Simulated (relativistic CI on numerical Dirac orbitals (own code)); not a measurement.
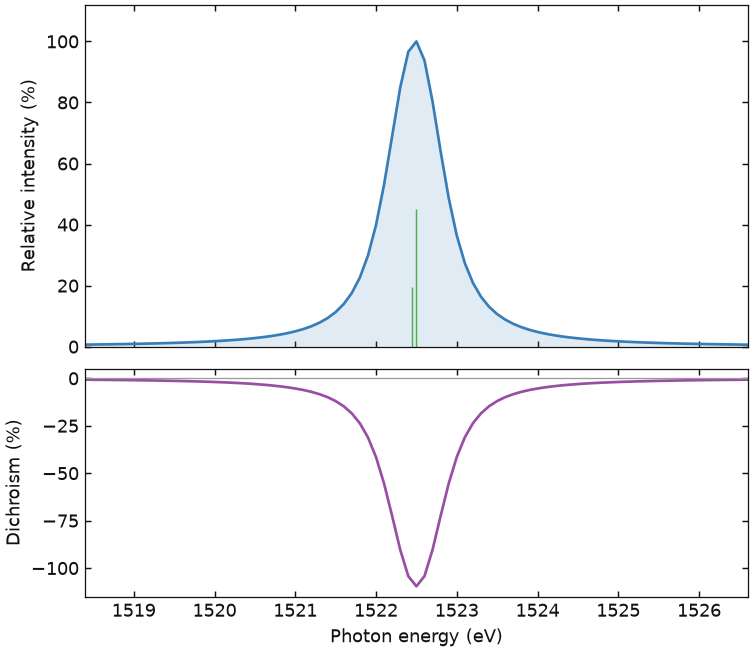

M₄,₅ X-ray absorption of Yb³⁺ (ytterbium, Z = 70), [Xe] 4f¹³, in a field of Oh symmetry with B40 = 900, B60 = 620 cm⁻¹ (Wybourne parameters). Sticks are the strongest transitions, on a scale of their own. Multiplet model: relativistic Dirac–Coulomb–Breit theory, one configuration a step, Slater integrals scaled by 0.7, 300 K, Voigt broadening (Lorentzian 0.6 eV, Gaussian 0.4 eV full widths), computed with a radial Dirac CI code. Dichroism is for the ground state at zero temperature, magnetised by a magnetic field of 10 T along z.

**Give the peaks, the centroid and the ground-state spin.**

The main maxima lie at 1522.5 eV (100), heights in % of the largest; the centroid is at 1522.5 eV. The lower edge holds 1.00 of the intensity (branching ratio, edges parted at 1546 eV), and the core spin-orbit splitting of the orbitals is 49.3 eV. The ground state has S = 0.50. The circular dichroism (Δm = −1 less Δm = +1) is largest at 1522.5 eV, −110 % of the isotropic maximum; its integrals over the lower and upper edge are −0.364 and 0.000 of the sum over the three polarisations. The magnetised ground state has ⟨Lz⟩ = −1.09 and ⟨Sz⟩ = −0.18.

Note: free-ion energies, so absolute edge positions are off by a few eV from solids.
